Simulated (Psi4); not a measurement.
**Single-point calculation, with input and output: CF$_{3}$**

CF$_{3}$, multiplicity 2, computed with HF/may-cc-pVTZ, UHF (Psi4 1.11).

The geometry comes from this level: PBE0-D4/def2-TZVP.

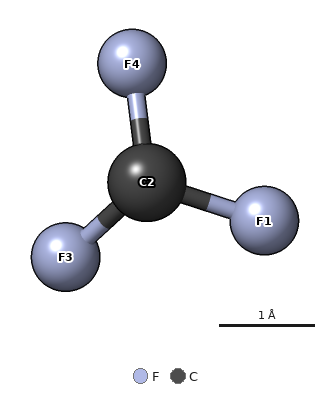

**Figure 1.** The structure as given in the input (ball-and-stick view, seen at a tilt; atoms are numbered from 1 in the order of the input). Bond lengths as drawn: C–F 1.31 Å.

The input (job.dat):
```
memory 1600 MB

molecule geom {
  0 2
  F     -2.31963882     0.04705418     0.50153331
  C     -0.07464418    -0.11243870    -0.54178448
  F      1.24514054    -1.97457483     0.42953475
  F      1.14914246     2.03995935    -0.38909461
  units au
  symmetry c1
}

set basis may-cc-pVTZ
set reference uhf
set puream true
set scf_type pk
set maxiter 100

E, wfn = energy("scf", return_wfn=True)
print_variables()
```

Machine: 1 thread of Intel Xeon (Sapphire Rapids), 16 GiB of memory available, shared host.

Launch command:
```bash
psi4 -n 1 job.dat job.out
```

Log:
```
Psi4 1.11 release

   => Loading Basis Set <=

    Name: MAY-CC-PVTZ
    Role: ORBITAL
    Keyword: BASIS

         ---------------------------------------------------------
                                   SCF
                              UHF Reference
                        1 Threads,   1525 MiB Core
         ---------------------------------------------------------

  ==> Geometry <==

    Molecular point group: c1
    Full point group: C1

    Geometry (in Bohr), charge = 0, multiplicity = 2:

       Center              X                  Y                   Z               Mass
    ------------   -----------------  -----------------  -----------------  -----------------
         F           -2.327210216178     0.035649165659     0.446526355535    18.998403162730
         C           -0.082215576178    -0.123843714341    -0.596791434465    12.000000000000
         F            1.237569143822    -1.985979844341     0.374527795535    18.998403162730
         F            1.141571063822     2.028554335659    -0.444101564465    18.998403162730

  Running in c1 symmetry.

  Rotational constants: A =      0.36476  B =      0.36467  C =      0.18864 [cm^-1]
  Rotational constants: A =  10935.35879  B =  10932.44684  C =   5655.21106 [MHz]
  Nuclear repulsion =  124.596026562554357

  Charge       = 0
  Multiplicity = 2
  Electrons    = 33
  Nalpha       = 17
  Nbeta        = 16

  ==> Algorithm <==

  SCF Algorithm Type is PK.
  DIIS enabled.
  MOM disabled.
  Fractional occupation disabled.
  Guess Type is SAD.
  Energy threshold   = 1.00e-06
  Density threshold  = 1.00e-06
  Integral threshold = 1.00e-12

  ==> Primary Basis <==

  Basis Set: MAY-CC-PVTZ
    Blend: MAY-CC-PVTZ
    Number of shells: 48
    Number of basis functions: 136
    Number of Cartesian functions: 156
    Spherical Harmonics?: true
    Max angular momentum: 3

  ==> Integral Setup <==

  Using in-core PK algorithm.
   Calculation information:
      Number of atoms:                   4
      Number of AO shells:              48
      Number of primitives:            112
      Number of atomic orbitals:       156
      Number of basis functions:       136

      Integral cutoff                 1.00e-12
      Number of threads:                 1

  Performing in-core PK
  Using 86797172 doubles for integral storage.
  We computed 687070 shell quartets total.
  Whereas there are 692076 unique shell quartets.

  ==> DiskJK: Disk-Based J/K Matrices <==

    J tasked:                  Yes
    K tasked:                  Yes
    wK tasked:                  No
    Memory [MiB]:             1144
    Schwarz Cutoff:          1E-12

  Minimum eigenvalue in the overlap matrix is 1.1697118362E-03.
  Reciprocal condition number of the overlap matrix is 1.6374031551E-04.
    Using symmetric orthogonalization.

  ==> Pre-Iterations <==

  SCF Guess: Superposition of Atomic Densities via on-the-fly atomic UHF (no occupation information).

   -------------------------
    Irrep   Nso     Nmo
   -------------------------
     A        136     136
   -------------------------
    Total     136     136
   -------------------------

  ==> Iterations <==

                        Total Energy        Delta E     RMS |[F,P]|

   @UHF iter SAD:  -335.64380554201233   -3.35644e+02   0.00000e+00
   @UHF iter   1:  -336.17639245152077   -5.32587e-01   3.58671e-03 ADIIS/DIIS
   @UHF iter   2:  -336.24073575772860   -6.43433e-02   2.18588e-03 ADIIS/DIIS
   @UHF iter   3:  -336.26581820422689   -2.50824e-02   3.20707e-04 ADIIS/DIIS
   @UHF iter   4:  -336.26737885101704   -1.56065e-03   9.44042e-05 DIIS
   @UHF iter   5:  -336.26755121257492   -1.72362e-04   3.29139e-05 DIIS
   @UHF iter   6:  -336.26758283342974   -3.16209e-05   1.29920e-05 DIIS
   @UHF iter   7:  -336.26758789746185   -5.06403e-06   4.34206e-06 DIIS
   @UHF iter   8:  -336.26758840697488   -5.09513e-07   1.28313e-06 DIIS
   @UHF iter   9:  -336.26758844695109   -3.99762e-08   3.22562e-07 DIIS
  Energy and wave function converged.

  ==> Post-Iterations <==

   @Spin Contamination Metric:   4.187800653E-03
   @S^2 Expected:                7.500000000E-01
   @S^2 Observed:                7.541878007E-01
   @S   Expected:                5.000000000E-01
   @S   Observed:                5.000000000E-01

    Orbital Energies [Eh]
    ---------------------

    Alpha Occupied:

       1A    -26.372356     2A    -26.372307     3A    -26.372280
       4A    -11.524637     5A     -1.769020     6A     -1.675019
       7A     -1.674952     8A     -1.000394     9A     -0.859068
      10A     -0.859038    11A     -0.851579    12A     -0.743541
      13A     -0.743511    14A     -0.698210    15A     -0.698177
      16A     -0.678453    17A     -0.481165

    Alpha Virtual:

      18A      0.073077    19A      0.078809    20A      0.080352
      21A      0.080354    22A      0.198557    23A      0.198561
      24A      0.232786    25A      0.232787    26A      0.236275
      27A      0.276806    28A      0.286213    29A      0.286220
      30A      0.297509    31A      0.329697    32A      0.382142
      33A      0.382203    34A      0.455801    35A      0.455807
      36A      0.464253    37A      0.543907    38A      0.633117
      39A      0.633165    40A      0.839783    41A      1.022861
      42A      1.022939    43A      1.063594    44A      1.116238
      45A      1.116249    46A      1.149938    47A      1.149977
      48A      1.189195    49A      1.223441    50A      1.223489
      51A      1.231962    52A      1.255279    53A      1.404934
      54A      1.404962    55A      1.900354    56A      1.900418
      57A      2.046488    58A      2.165510    59A      2.166088
      60A      2.178820    61A      2.178874    62A      2.227203
      63A      2.227345    64A      2.345996    65A      2.393181
      66A      2.450725    67A      2.450776    68A      2.752923
      69A      2.752959    70A      2.805378    71A      2.805526
      72A      2.881957    73A      2.986043    74A      3.285907
      75A      3.285973    76A      3.340709    77A      3.377906
      78A      3.378002    79A      3.579112    80A      3.672803
      81A      3.672894    82A      3.790547    83A      3.830305
      84A      3.830338    85A      3.970666    86A      3.975916
      87A      3.976014    88A      5.301821    89A      5.308312
      90A      5.308405    91A      5.399273    92A      5.427992
      93A      5.428120    94A      5.436498    95A      6.516117
      96A      6.516335    97A      7.284316    98A      7.313533
      99A      7.313564   100A      7.323368   101A      7.324973
     102A      7.324980   103A      7.326177   104A      7.326182
     105A      7.332633   106A      7.425722   107A      7.489494
     108A      7.489528   109A      7.494705   110A      7.569198
     111A      7.569303   112A      7.774062   113A      7.801996
     114A      7.802100   115A      8.060671   116A      8.060742
     117A      8.164343   118A      8.831027   119A      8.831070
     120A      8.864621   121A      8.907887   122A      8.938315
     123A      8.938348   124A      8.971650   125A      9.315766
     126A      9.327391   127A      9.327477   128A      9.382638
     129A      9.556230   130A      9.556330   131A      9.779825
     132A      9.779866   133A     11.127604   134A     12.034794
     135A     12.035236   136A     12.557696

    Beta Occupied:

       1A    -26.367365     2A    -26.367317     3A    -26.367285
       4A    -11.494062     5A     -1.751007     6A     -1.660986
       7A     -1.660921     8A     -0.961521     9A     -0.845760
      10A     -0.845734    11A     -0.777741    12A     -0.717263
      13A     -0.717236    14A     -0.688086    15A     -0.688051
      16A     -0.674605

    Beta Virtual:

      17A      0.047607    18A      0.079221    19A      0.081248
      20A      0.081250    21A      0.140559    22A      0.199106
      23A      0.199110    24A      0.234956    25A      0.234957
      26A      0.243300    27A      0.285528    28A      0.288555
      29A      0.288560    30A      0.297587    31A      0.334671
      32A      0.410058    33A      0.410081    34A      0.473797
      35A      0.473837    36A      0.482904    37A      0.604914
      38A      0.648695    39A      0.648749    40A      0.860764
      41A      1.043742    42A      1.043811    43A      1.104848
      44A      1.120436    45A      1.120447    46A      1.159604
      47A      1.159638    48A      1.196928    49A      1.235273
      50A      1.235314    51A      1.236542    52A      1.256342
      53A      1.413152    54A      1.413180    55A      1.904735
      56A      1.904798    57A      2.080387    58A      2.168848
      59A      2.178896    60A      2.183037    61A      2.183092
      62A      2.234056    63A      2.234202    64A      2.393508
      65A      2.414565    66A      2.470615    67A      2.470668
      68A      2.772410    69A      2.772436    70A      2.817963
      71A      2.818125    72A      2.900117    73A      3.025107
      74A      3.329415    75A      3.329485    76A      3.364216
      77A      3.390849    78A      3.390932    79A      3.628337
      80A      3.689641    81A      3.689725    82A      3.801415
      83A      3.857367    84A      3.857402    85A      3.977932
      86A      3.986475    87A      3.986573    88A      5.315899
      89A      5.315989    90A      5.316037    91A      5.407480
      92A      5.436257    93A      5.436378    94A      5.439607
      95A      6.521453    96A      6.521671    97A      7.286230
      98A      7.316332    99A      7.316363   100A      7.327024
     101A      7.329217   102A      7.329249   103A      7.329557
     104A      7.329586   105A      7.336241   106A      7.429407
     107A      7.494629   108A      7.494663   109A      7.500167
     110A      7.572376   111A      7.572483   112A      7.781246
     113A      7.808699   114A      7.808803   115A      8.064436
     116A      8.064508   117A      8.170904   118A      8.839199
     119A      8.839241   120A      8.870901   121A      8.920018
     122A      8.947121   123A      8.947155   124A      8.979461
     125A      9.320264   126A      9.335708   127A      9.335794
     128A      9.390619   129A      9.560311   130A      9.560410
     131A      9.784821   132A      9.784862   133A     11.140948
     134A     12.040523   135A     12.040964   136A     12.565706

    Final Occupation by Irrep:
              A
    DOCC [    16 ]
    SOCC [     1 ]
    NA   [    17 ]
    NB   [    16 ]

  @UHF Final Energy:  -336.26758844695109

   => Energetics <=

    Nuclear Repulsion Energy =            124.5960265625543570
    One-Electron Energy =                -715.7685775914935675
    Two-Electron Energy =                 254.9049625819881442
    Total Energy =                       -336.2675884469510947

  UHF NO Occupations:
  HONO-2 :   15  A 1.9996498
  HONO-1 :   16  A 1.9989109
  HONO-0 :   17  A 1.0000000
  LUNO+0 :   18  A 0.0010891
  LUNO+1 :   19  A 0.0003502
  LUNO+2 :   20  A 0.0003502
  LUNO+3 :   21  A 0.0001456

Computation Completed

Properties will be evaluated at   0.000000,   0.000000,   0.000000 [a0]

Properties computed using the SCF density matrix

 Multipole Moments:

 ------------------------------------------------------------------------------------
     Multipole            Electronic (a.u.)      Nuclear  (a.u.)        Total (a.u.)
 ------------------------------------------------------------------------------------

 L = 1.  Multiply by 2.5417464519 to convert [e a0] to [Debye]
 Dipole X            :         -0.0057161           -0.0259235           -0.0316396
 Dipole Y            :         -0.0089671           -0.0390494           -0.0480165
 Dipole Z            :         -0.0419724           -0.1881753           -0.2301477
 Magnitude           :                                                    0.2372227

 ------------------------------------------------------------------------------------

	total time  =          8 seconds =       0.13 minutes

  Variable Map:
  ----------------------------------------------------------------------------
  "CURRENT ENERGY"           =>    -336.267588446951
  "CURRENT REFERENCE ENERGY" =>    -336.267588446951
  "DD SOLVATION ENERGY"      =>       0.000000000000
  "HF KINETIC ENERGY"        =>     335.931487255450
  "HF POTENTIAL ENERGY"      =>    -672.199075702401
  "HF TOTAL ENERGY"          =>    -336.267588446951
  "HF VIRIAL RATIO"          =>       2.001000505175
  "NUCLEAR REPULSION ENERGY" =>     124.596026562554
  "ONE-ELECTRON ENERGY"      =>    -715.768577591494
  "PCM POLARIZATION ENERGY"  =>       0.000000000000
  "PE ENERGY"                =>       0.000000000000
  "SCF ITERATION ENERGY"     =>    -336.267588446951
  "SCF ITERATIONS"           =>       9.000000000000
  "SCF TOTAL ENERGY"         =>    -336.267588446951
  "TWO-ELECTRON ENERGY"      =>     254.904962581988

  Array Variable Map:
  ----------------------------------------------------------------------------
  "CURRENT DIPOLE"           =>      -0.031639633337 ... -0.230147730119 1 by 3
  "SCF DIPOLE"               =>      -0.031639633337 ... -0.230147730119 1 by 3
  "SCF TOTAL ENERGIES"       =>    -335.643805542012 ... -336.267588446951 1 by 10

    Psi4 run time: 0:00:07.80
```

Results in brief:

```csv
quantity,value
outcome,converged
total energy,−336.267588 hartree
basis functions,136
⟨S²⟩,0.754
dipole moment,0.60 D
wall time,8.7 s
peak memory,0.85 GiB
```
